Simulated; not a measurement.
# SrLi3: a trial structure relaxed, part 2 of 3

Aim: relax a trial structure of SrLi3 and see where it ends.

DFT PBE, scalar-relativistic, plane waves, PAW.

### Step 4. Final relaxation

The end of the coarse run is made exact in the group found at a tolerance of 0.06 Å and reduced to its primitive cell.

input.yaml

```yaml
crystal:
  lattice:
    - [3.7863209467, 0.0, 0.0]
    - [0.0, 5.4427198957, 0.0]
    - [0.0, 0.0, 6.2231409917]
  atoms:
    - { symbol: Li, position: [0.0, 0.0, 0.2404289014] }
    - { symbol: Li, position: [0.0, 0.0, 0.7595710986] }
    - { symbol: Li, position: [0.0, 0.5, 0.0] }
    - { symbol: Sr, position: [0.5, 0.5, 0.5] }
basis:
  ecutwfc: 420
kpoints:
  mp_grid: { grid: [12, 8, 8] }
hamiltonian:
  xc: pbe
scf:
  occupations: { method: gaussian, width: 0.1 }
output:
  forces: true
  stress: true
  eigenvalues: true
relax:
  adjacent_minimum: "off"
  f_tol: 0.01
  max_steps: 80
  cell: { stress_tol: 0.05 }
```

Command:

```sh
> dft run input.yaml --threads 1 --pin off --max-ram 2560MiB --backend cpu --events-out ev --progress --plain --runs-dir out
```

Output:

```text
Warning: RAYON_NUM_THREADS=1 ignored (pool sized by the plan → 1); use --threads N
Engine: dft, aarch64-unknown-linux-gnu
Pseudopotentials: kind: paw
Pseudopotential: Li, paw, valence charge 3, recommended cutoff 420 eV (normal), Li.paw
Pseudopotential: Sr, paw, valence charge 10, recommended cutoff 420 eV (normal), Sr.paw
Functional definition: PBE
  parameter kappa = 0.804
  parameter beta = 0.06672455060314922
  exchange = pbe_x(kappa = kappa, mu = beta*pi^2/3)
  correlation = pbe_c(beta = beta)
Crystal: 4 atoms, lattice volume = 128.246 Å³
Basis set: ecut = 420 eV, 2503 PW (Γ), exchange–correlation on 54×80×90 points (8 copies of the dense FFT grid, shifted against one another)
Bands: 14, of which v1, the nominal top of the filled ones, is band 10 counted from 1 (9 counted from 0)
Symmetry: 8 space group operations
Space group: Pmmm (ITA 47), of the structure as read, at distance tolerance 5.0e-5 Å
k-points: 175 of 768
Non-local potential: Li, projectors of the file, l = 0: 3, l = 1: 2, l = 2: 1
Non-local potential: Sr, projectors of the file, l = 0: 3, l = 1: 2, l = 2: 2
PAW form: soft (Blöchl's): semilocal exchange-correlation on the pseudo side does not see the compensation charge
PAW one-centre angular grid: Li, 110 points (default); XC on 64 Gauss nodes
PAW one-centre angular grid: Sr, 110 points (default); XC on 64 Gauss nodes
Initial density: superposition of atomic densities (neutral atoms: chi_scale 0, normalization atom), corrected by the library's trained network
Initial wavefunctions: pseudopotential atomic-orbital guess
Functional: x = pbe(κ = 0.804, μ = 0.2195149727645171), c = pbe(β = 0.06672455060314922)
SCF iter   1: F=—  HF=-4157.748703 eV  |F-HF|=—  |Δ(HF+E_count)|=         —  Δρ=1.15e-3  dr2=6.13e-3  ethr=1.77e-3  ⟨swp⟩=7.2  Hψ=17224  notcnv=0
preconditioner: auto → Kerker (q_TF=auto, 1.985 Å⁻¹)  [metal: Δε(μ)=0.010 eV  Ē_g=2.591 eV  σ=0.100 eV  W_gap=0.06  n_scr=14 (ndim 8)  ℏωp=7.3 eV  f_vac=0.000  D(μ)=2.58/eV (n_scr^D=10)]
SCF iter   2: F=—  HF=-4157.748781 eV  |F-HF|=—  |Δ(HF+E_count)|=   7.76e-5  Δρ=9.31e-4  dr2=4.65e-3  ethr=3.23e-5  ⟨swp⟩=2.1  Hψ=4606  notcnv=0  defer=5
SCF iter   3: F=—  HF=-4157.748107 eV  |F-HF|=—  |Δ(HF+E_count)|=   6.74e-4  Δρ=2.86e-4  dr2=1.59e-4  ethr=2.45e-5  ⟨swp⟩=1.9  Hψ=2690  notcnv=0  defer=5
SCF iter   4: F=—  HF=-4157.748160 eV  |F-HF|=—  |Δ(HF+E_count)|=   5.32e-5  Δρ=2.23e-4  dr2=2.02e-4  ethr=8.35e-7  ⟨swp⟩=2.1  Hψ=2979  notcnv=0  defer=5
SCF iter   5: F=—  HF=-4157.748116 eV  |F-HF|=—  |Δ(HF+E_count)|=   4.41e-5  Δρ=8.85e-5  dr2=1.30e-5  ethr=8.35e-7  ⟨swp⟩=2.0  Hψ=2902  notcnv=0  defer=5
SCF iter   6: F=—  HF=-4157.748130 eV  |F-HF|=—  |Δ(HF+E_count)|=   1.41e-5  Δρ=2.30e-5  dr2=8.72e-7  ethr=6.84e-8  ⟨swp⟩=1.7  Hψ=2725  notcnv=0  defer=5
SCF iter   7: F=—  HF=-4157.748130 eV  |F-HF|=—  |Δ(HF+E_count)|=   4.85e-8  Δρ=9.46e-6  dr2=3.72e-7  ethr=4.59e-9  ⟨swp⟩=1.2  Hψ=2479  notcnv=0  defer=5
SCF iter   8: F=-4157.748130 eV  HF=-4157.748130 eV  |F-HF|=7.30e-8  |Δ(HF+E_count)|=   6.09e-8  Δρ=4.55e-6  dr2=9.68e-8  ethr=5.26e-10  ⟨swp⟩=4.5  Hψ=9667  notcnv=0
SCF 1 converged in 8 iterations: F = -4157.748130 eV  dr2 = 9.68e-8
relax step   1: F+E_penalty+E_count = -4157.74813022 eV  Δ(F+E_penalty+E_count) = +0.000e0 eV  max|allowed force component| = 2.048e-3 eV/Å  Δτ_max = 0.0000 Å  P = +0.015 GPa  Ω = 128.246 Å³  (8 SCF iters, dr2 threshold 1.00e-7 eV, accepted)
Crystal: 4 atoms, lattice volume = 128.409 Å³
Basis set: ecut = 420 eV, 2515 PW (Γ), exchange–correlation on 54×80×90 points (8 copies of the dense FFT grid, shifted against one another)
Initial density: handed on by an earlier stage of this run
Initial wavefunctions: those handed on with the density
iter 1 solved again at ethr=1.36e-6 eV; its pass at ethr=3.10e-3 eV (dr2=2.58e-4 eV) is discarded
SCF iter   1: F=—  HF=-4157.749581 eV  |F-HF|=—  |Δ(HF+E_count)|=         —  Δρ=1.21e-4  dr2=5.59e-5  ethr=1.36e-6  ⟨swp⟩=3.0  Hψ=18301  notcnv=0
preconditioner: auto → Kerker (q_TF=auto, 1.984 Å⁻¹)  [metal: Δε(μ)=0.005 eV  Ē_g=2.598 eV  σ=0.100 eV  W_gap=0.03  n_scr=14 (ndim 8)  ℏωp=7.3 eV  f_vac=0.000  D(μ)=2.56/eV (n_scr^D=10)]
SCF iter   2: F=—  HF=-4157.749598 eV  |F-HF|=—  |Δ(HF+E_count)|=   1.77e-5  Δρ=8.28e-5  dr2=2.67e-5  ethr=2.94e-7  ⟨swp⟩=1.0  Hψ=2450  notcnv=0
SCF iter   3: F=—  HF=-4157.749594 eV  |F-HF|=—  |Δ(HF+E_count)|=   3.89e-6  Δρ=1.66e-5  dr2=9.16e-7  ethr=1.41e-7  ⟨swp⟩=1.9  Hψ=2715  notcnv=0
SCF iter   4: F=-4157.749594 eV  HF=-4157.749594 eV  |F-HF|=1.05e-8  |Δ(HF+E_count)|=   2.74e-7  Δρ=3.85e-6  dr2=3.51e-8  ethr=6.16e-10  ⟨swp⟩=5.3  Hψ=11754  notcnv=0
SCF 2 converged in 4 iterations: F = -4157.749594 eV  dr2 = 3.51e-8
relax step   2: F+E_penalty+E_count = -4157.74959421 eV  Δ(F+E_penalty+E_count) = -1.464e-3 eV  max|allowed force component| = 9.016e-4 eV/Å  Δτ_max = 0.0019 Å  P = +0.014 GPa  Ω = 128.409 Å³  energy of the carried Pulay correction = -2.040e-6 eV  (4 SCF iters, dr2 threshold 1.17e-7 eV, accepted)
Crystal: 4 atoms, lattice volume = 129.023 Å³
Basis set: ecut = 420 eV, 2529 PW (Γ), exchange–correlation on 54×80×90 points (8 copies of the dense FFT grid, shifted against one another)
iter 1 solved again at ethr=9.34e-6 eV; its pass at ethr=3.10e-3 eV (dr2=1.77e-3 eV) is discarded
SCF iter   1: F=—  HF=-4157.751765 eV  |F-HF|=—  |Δ(HF+E_count)|=         —  Δρ=5.34e-4  dr2=1.58e-3  ethr=9.34e-6  ⟨swp⟩=3.0  Hψ=19405  notcnv=0
preconditioner: auto → Kerker (q_TF=auto, 1.983 Å⁻¹)  [metal: Δε(μ)=0.003 eV  Ē_g=2.605 eV  σ=0.100 eV  W_gap=0.02  n_scr=14 (ndim 8)  ℏωp=7.3 eV  f_vac=0.000  D(μ)=2.43/eV (n_scr^D=10)]
SCF iter   2: F=—  HF=-4157.751602 eV  |F-HF|=—  |Δ(HF+E_count)|=   1.62e-4  Δρ=3.63e-4  dr2=7.24e-4  ethr=8.30e-6  ⟨swp⟩=1.0  Hψ=2450  notcnv=0
SCF iter   3: F=—  HF=-4157.751458 eV  |F-HF|=—  |Δ(HF+E_count)|=   1.44e-4  Δρ=7.76e-5  dr2=2.57e-5  ethr=3.81e-6  ⟨swp⟩=1.8  Hψ=2688  notcnv=0
SCF iter   4: F=—  HF=-4157.751475 eV  |F-HF|=—  |Δ(HF+E_count)|=   1.66e-5  Δρ=2.80e-5  dr2=2.04e-6  ethr=1.35e-7  ⟨swp⟩=2.1  Hψ=3346  notcnv=0
SCF iter   5: F=—  HF=-4157.751474 eV  |F-HF|=—  |Δ(HF+E_count)|=   3.08e-7  Δρ=7.94e-6  dr2=2.59e-7  ethr=1.07e-8  ⟨swp⟩=2.3  Hψ=3512  notcnv=0
SCF iter   6: F=-4157.751474 eV  HF=-4157.751474 eV  |F-HF|=2.12e-9  |Δ(HF+E_count)|=   4.17e-8  Δρ=1.90e-6  dr2=6.84e-9  ethr=4.29e-10  ⟨swp⟩=6.3  Hψ=10999  notcnv=0
SCF 3 converged in 6 iterations: F = -4157.751474 eV  dr2 = 6.84e-9
relax step   3: F+E_penalty+E_count = -4157.75147424 eV  Δ(F+E_penalty+E_count) = -1.880e-3 eV  max|allowed force component| = 3.228e-2 eV/Å  Δτ_max = 0.0150 Å  P = -0.010 GPa  Ω = 129.023 Å³  energy of the carried Pulay correction = -1.006e-5 eV  (6 SCF iters, dr2 threshold 8.15e-8 eV, accepted)
Crystal: 4 atoms, lattice volume = 129.204 Å³
iter 1 solved again at ethr=3.09e-5 eV; its pass at ethr=3.10e-3 eV (dr2=5.88e-3 eV) is discarded
SCF iter   1: F=—  HF=-4157.751877 eV  |F-HF|=—  |Δ(HF+E_count)|=         —  Δρ=8.14e-4  dr2=6.04e-3  ethr=3.09e-5  ⟨swp⟩=2.0  Hψ=16564  notcnv=0
preconditioner: auto → Kerker (q_TF=auto, 1.982 Å⁻¹)  [metal: Δε(μ)=0.015 eV  Ē_g=2.594 eV  σ=0.100 eV  W_gap=0.08  n_scr=14 (ndim 8)  ℏωp=7.3 eV  f_vac=0.000  D(μ)=2.35/eV (n_scr^D=10)]
SCF iter   2: F=—  HF=-4157.751094 eV  |F-HF|=—  |Δ(HF+E_count)|=   7.83e-4  Δρ=5.31e-4  dr2=2.67e-3  ethr=3.09e-5  ⟨swp⟩=1.0  Hψ=2450  notcnv=0
SCF iter   3: F=—  HF=-4157.750473 eV  |F-HF|=—  |Δ(HF+E_count)|=   6.21e-4  Δρ=5.43e-5  dr2=8.97e-6  ethr=1.40e-5  ⟨swp⟩=1.9  Hψ=2731  notcnv=0
SCF iter   4: F=—  HF=-4157.750496 eV  |F-HF|=—  |Δ(HF+E_count)|=   2.27e-5  Δρ=2.36e-5  dr2=1.66e-6  ethr=4.72e-8  ⟨swp⟩=2.3  Hψ=3416  notcnv=0
SCF iter   5: F=—  HF=-4157.750496 eV  |F-HF|=—  |Δ(HF+E_count)|=   2.20e-8  Δρ=6.06e-6  dr2=7.12e-8  ethr=8.75e-9  ⟨swp⟩=1.9  Hψ=3182  notcnv=0
SCF iter   6: F=-4157.750496 eV  HF=-4157.750496 eV  |F-HF|=1.01e-10  |Δ(HF+E_count)|=   3.96e-9  Δρ=1.50e-6  dr2=4.84e-9  ethr=3.43e-10  ⟨swp⟩=6.2  Hψ=11086  notcnv=0
SCF 4 converged in 6 iterations: F = -4157.750496 eV  dr2 = 4.84e-9
relax step   4: F+E_penalty+E_count = -4157.75049594 eV  Δ(F+E_penalty+E_count) = +9.783e-4 eV  max|allowed force component| = 4.892e-2 eV/Å  Δτ_max = 0.0442 Å  P = +0.030 GPa  Ω = 129.204 Å³  energy of the carried Pulay correction = -1.228e-5 eV  (6 SCF iters, dr2 threshold 6.51e-8 eV, rejected (line search))
Crystal: 4 atoms, lattice volume = 129.056 Å³
Basis set: ecut = 420 eV, 2537 PW (Γ), exchange–correlation on 54×80×90 points (8 copies of the dense FFT grid, shifted against one another)
iter 1 solved again at ethr=1.37e-5 eV; its pass at ethr=3.10e-3 eV (dr2=2.60e-3 eV) is discarded
SCF iter   1: F=—  HF=-4157.752592 eV  |F-HF|=—  |Δ(HF+E_count)|=         —  Δρ=5.23e-4  dr2=2.42e-3  ethr=1.37e-5  ⟨swp⟩=3.0  Hψ=17721  notcnv=0
preconditioner: auto → Kerker (q_TF=auto, 1.983 Å⁻¹)  [metal: Δε(μ)=0.003 eV  Ē_g=2.603 eV  σ=0.100 eV  W_gap=0.01  n_scr=14 (ndim 8)  ℏωp=7.3 eV  f_vac=0.000  D(μ)=2.45/eV (n_scr^D=10)]
SCF iter   2: F=—  HF=-4157.752276 eV  |F-HF|=—  |Δ(HF+E_count)|=   3.16e-4  Δρ=3.33e-4  dr2=1.01e-3  ethr=1.27e-5  ⟨swp⟩=1.0  Hψ=2450  notcnv=0
SCF iter   3: F=—  HF=-4157.752035 eV  |F-HF|=—  |Δ(HF+E_count)|=   2.41e-4  Δρ=3.89e-5  dr2=9.39e-6  ethr=5.31e-6  ⟨swp⟩=1.9  Hψ=2692  notcnv=0
SCF iter   4: F=—  HF=-4157.752056 eV  |F-HF|=—  |Δ(HF+E_count)|=   2.10e-5  Δρ=1.75e-5  dr2=7.41e-7  ethr=4.94e-8  ⟨swp⟩=2.0  Hψ=3137  notcnv=0
SCF iter   5: F=—  HF=-4157.752056 eV  |F-HF|=—  |Δ(HF+E_count)|=   3.53e-8  Δρ=6.73e-6  dr2=1.73e-7  ethr=3.90e-9  ⟨swp⟩=2.0  Hψ=2964  notcnv=0
SCF iter   6: F=—  HF=-4157.752056 eV  |F-HF|=—  |Δ(HF+E_count)|=   3.29e-8  Δρ=1.23e-6  dr2=3.04e-9  ethr=9.12e-10  ⟨swp⟩=2.0  Hψ=2818  notcnv=0
SCF iter   7: F=—  HF=-4157.752056 eV  |F-HF|=—  |Δ(HF+E_count)|=  2.64e-11  Δρ=2.92e-7  dr2=2.10e-10  ethr=1.60e-11  ⟨swp⟩=2.5  Hψ=4203  notcnv=0
SCF iter   8: F=-4157.752056 eV  HF=-4157.752056 eV  |F-HF|=8.19e-12  |Δ(HF+E_count)|=  3.18e-11  Δρ=9.06e-8  dr2=2.70e-11  ethr=1.00e-12  ⟨swp⟩=5.1  Hψ=8840  notcnv=0
SCF 5 converged in 8 iterations: F = -4157.752056 eV  dr2 = 2.70e-11
relax step   5: F+E_penalty+E_count = -4157.75205639 eV  Δ(F+E_penalty+E_count) = -5.822e-4 eV  max|allowed force component| = 1.163e-3 eV/Å  Δτ_max = 0.0169 Å  P = +0.003 GPa  Ω = 129.056 Å³  energy of the carried Pulay correction = -1.032e-5 eV  (8 SCF iters, accepted)
Basis set: ecut = 420 eV, 2537 PW (Γ), exchange–correlation on 54×72×90 points (8 copies of the dense FFT grid, shifted against one another)
Initial wavefunctions: pseudopotential atomic-orbital guess (no wavefunctions were taken with the density)
iter 1 solved again at ethr=1.87e-6 eV; its pass at ethr=3.10e-3 eV (dr2=3.55e-4 eV) is discarded
SCF iter   1: F=—  HF=-4157.752045 eV  |F-HF|=—  |Δ(HF+E_count)|=         —  Δρ=5.05e-5  dr2=9.43e-8  ethr=1.87e-6  ⟨swp⟩=3.4  Hψ=24266  notcnv=0
eigensolver tolerance schedule: the retry pair's looser diagonalisation over-reported the residual by 3768.12 of it (diagonalisation noise at an unbounded share of the residual, at the tolerance the schedule requests for it); recorded, not acted on — ethr = c·dr2/N_el stays at c = 1.0e-1
preconditioner: auto → Kerker (q_TF=auto, 1.983 Å⁻¹)  [metal: Δε(μ)=0.004 eV  Ē_g=2.599 eV  σ=0.100 eV  W_gap=0.02  n_scr=14 (ndim 8)  ℏωp=7.3 eV  f_vac=0.000  D(μ)=2.44/eV (n_scr^D=10)]
SCF iter   2: F=—  HF=-4157.752060 eV  |F-HF|=—  |Δ(HF+E_count)|=   1.45e-5  Δρ=2.54e-5  dr2=1.95e-8  ethr=4.96e-10  ⟨swp⟩=3.0  Hψ=5296  notcnv=0
SCF iter   3: F=—  HF=-4157.752067 eV  |F-HF|=—  |Δ(HF+E_count)|=   7.31e-6  Δρ=2.68e-6  dr2=1.13e-9  ethr=1.03e-10  ⟨swp⟩=2.0  Hψ=4167  notcnv=0
SCF iter   4: F=—  HF=-4157.752067 eV  |F-HF|=—  |Δ(HF+E_count)|=   7.67e-8  Δρ=5.59e-7  dr2=3.64e-10  ethr=5.97e-12  ⟨swp⟩=2.0  Hψ=3798  notcnv=0
SCF iter   5: F=-4157.752067 eV  HF=-4157.752067 eV  |F-HF|=9.09e-13  |Δ(HF+E_count)|=   2.89e-9  Δρ=1.18e-7  dr2=1.80e-11  ethr=1.00e-12  ⟨swp⟩=4.3  Hψ=10405  notcnv=0
SCF 6 converged in 5 iterations: F = -4157.752067 eV  dr2 = 1.80e-11
relax step   6: F+E_penalty+E_count = -4157.75206731 eV  Δ(F+E_penalty+E_count) = -1.093e-5 eV  max|allowed force component| = 1.159e-3 eV/Å  Δτ_max = 0.0000 Å  P = +0.003 GPa  Ω = 129.056 Å³  stress off target by 5.51e-3 GPa  SCF on the basis re-selected at this cell (its energy is not comparable with the rows above)  (5 SCF iters)
basis re-selected at this cell: Δ(F+E_penalty+E_count) = -1.093e-5 eV, ΔP = +0.000 GPa vs the last step (what re-selecting the basis moved, of the pressure what is left beyond the Pulay correction that the steps carried, after the strain that the cell walked since its last selection, with what the two solves' SCF thresholds leave and, on support functions, any second-order correction that the steps lacked; it is no measure of the basis error at this ecutwfc). The dense FFT grid was sized anew with the basis: this SCF ran on 27×36×45 points, the steps before it on 27×40×45, so part of this shift can come from that change (see relax.cell in the input reference). This SCF's stress stands 5.51e-3 GPa from its target on what of the cell is left free (relax.cell.stress_tol is 5.00e-2 GPa) and its largest allowed force component is 1.16e-3 eV/Å (relax.f_tol is 1.00e-2 eV/Å): within both
SCF converged after 5 iterations
Free energy (F): -4157.752067 eV
Harris-Foulkes:  -4157.752067 eV  (|F-HF|=9.09e-13)
Internal energy: -4157.739862 eV  (E = F + TS)
E sigma→0 (E₀):  -4157.745965 eV
Entropy (-TS):   -0.012206 eV (-3.051 meV/atom)
Fermi energy:    2.350135 eV
--- Per-component energies (eV) ---
  E_band       = -425.539849
  E_kinetic    = 304.682493
  E_local      = -1263.777565  (includes V_loc(G=0)·N_el)
  E_nonlocal   = 102.858232
  E_hartree    = 353.283910
  E_xc         = -200.850038
  E_vxc        = -197.367087  (∫ρ·V_xc dr)
  E_paw        = -2757.679941  (= ΣΔE_a)
  E_vpaw       = -78.503783  (= ΣTr[D̂ρ^β])
  E_aug_tail   = 0.000038  (compensation charges beyond the density's cutoff)
  E_ewald      = -696.256991
  E_smearing   = -0.012206  (= −TS)
  E_closure    = -0.000000  (closes the sum)
  Σ components = -4157.752067   (vs F -4157.752067, Δ=0.00e0)
--- Forces (eV/Å), atoms counted from 1 ---
  atom   1  Li    -0.00000000    -0.00000000     0.00115873
  atom   2  Li     0.00000000     0.00000000    -0.00115873
  atom   3  Li     0.00000000     0.00000000     0.00000000
  atom   4  Sr     0.00000000     0.00000000     0.00000000
  max |Σ_I F_I| component: 3.16e-29 eV/Å
--- Stress (GPa, compression-positive) ---
       -0.001829      -0.000000       0.000000
       -0.000000       0.005509       0.000000
        0.000000       0.000000       0.005257
  P = ⅓ Tr σ = 0.0030 GPa (0.030 kbar)
--- Band table (eV; the first three rows and the last of 175) ---
  k-point 0: bands = ["-44.5627", "-44.5571", "-44.5265", "-33.9990", "-16.0121", "-15.9895", "-15.8633", "-1.0427", "1.7722", "2.6842", "3.0164", "3.1106", "4.2577", "5.0793"]
  k-point 1: bands = ["-44.5625", "-44.5573", "-44.5265", "-33.9990", "-16.0123", "-15.9894", "-15.8633", "-0.9878", "1.4559", "2.8679", "2.9955", "3.2504", "4.2881", "5.1273"]
  k-point 2: bands = ["-44.5621", "-44.5577", "-44.5264", "-33.9990", "-16.0127", "-15.9894", "-15.8633", "-0.8276", "0.9270", "2.9481", "2.9826", "3.6527", "4.3599", "5.2599"]
  k-point 174: bands = ["-44.5604", "-44.5584", "-44.5267", "-33.9824", "-16.1252", "-15.9822", "-15.9686", "2.0075", "2.0783", "2.8325", "2.9459", "3.0464", "3.3734", "3.3849"]
--- Relaxed structure (5 steps of the walk, 4 accepted, 1 SCFs on fresh bases) ---
  F+E_penalty+E_count = -4157.75206731 eV   max|allowed force component| = 1.159e-3 eV/Å   (the final SCF, on the basis selected at the relaxed cell)
  cell:  # Å, volume = 129.0556 Å³
    - [3.8804872499887946, 3.9331978701905395e-32, -5.6870223822827465e-18]
    - [5.820141324265184e-32, 5.332512744042692, -2.660635756652579e-32]
    - [-9.347105701312664e-18, -3.0421391801346615e-32, 6.236753138247949]
  atoms:
    - { symbol: Li, position: [-5.55361516200292e-20, 6.35823341153533e-34, 0.24103760144160769] }
    - { symbol: Li, position: [5.55361516200293e-20, -6.380522086927342e-34, 0.7589623985583925] }
    - { symbol: Li, position: [-6.537007665049314e-35, 0.5, 6.96884209392999e-20] }
    - { symbol: Sr, position: [0.49999999999999994, 0.5, 0.5] }
```

Run time: 2 min. Hardware: 1 thread of Arm Neoverse V1, shared host; peak memory 0.57 GiB.

The steps of the relaxation:

| step | energy from step 1 (eV/cell) | largest force component (eV/Å) | pressure (GPa) | volume (Å³) |
| --- | --- | --- | --- | --- |
| 1 | 0.0000 | 0.0020 | 0.01 | 128.25 |
| 2 | -0.0015 | 0.0009 | 0.01 | 128.41 |
| 3 | -0.0033 | 0.0323 | -0.01 | 129.02 |
| 4 | -0.0024 | 0.0489 | 0.03 | 129.20 |
| 5 | -0.0039 | 0.0012 | 0.00 | 129.06 |
| 6 | -0.0039 | 0.0012 | 0.00 | 129.06 |

Step 1 is the start. Step 6 repeats the geometry before it on a plane-wave basis chosen anew for that cell, so its energy need not be comparable with the rows above. Step 4 was tried and not accepted.

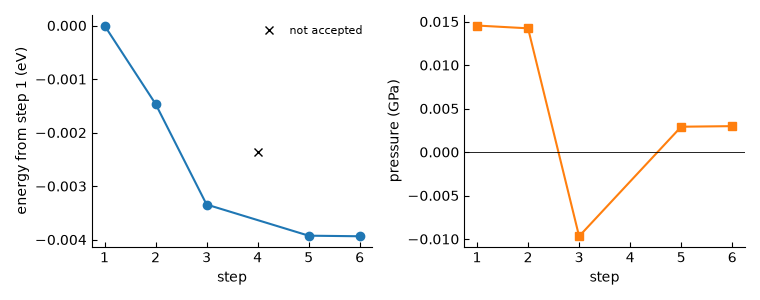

Energy and pressure along the relaxation.

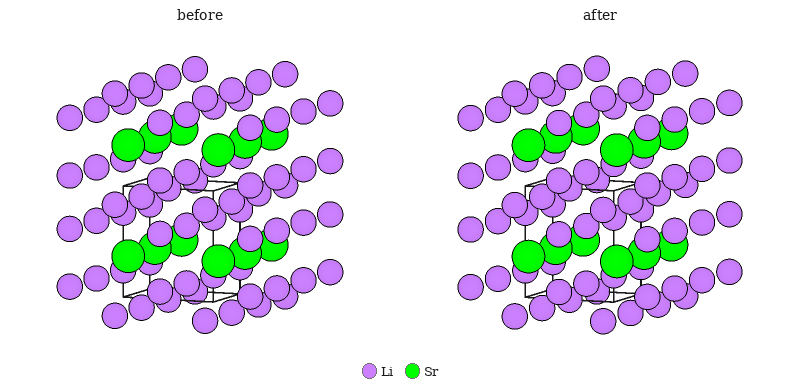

The structure before (left) and after (right) the relaxation, drawn at the same scale.

|  | before | after | change |
| --- | --- | --- | --- |
| a (Å) | 3.786 | 3.880 | +2.5 % |
| b (Å) | 5.443 | 5.333 | -2.0 % |
| c (Å) | 6.223 | 6.237 | +0.2 % |
| volume (Å³/atom) | 32.06 | 32.26 | +0.6 % |
| shortest distance (Å) | 2.992 | 3.007 | +0.5 % |
| space group (0.01 Å) | Pmmm | Pmmm | same |

Forces and stress were held to the start's 8 operations: a distortion of lower symmetry was not tested.

(Continued in part 3 of 3.)
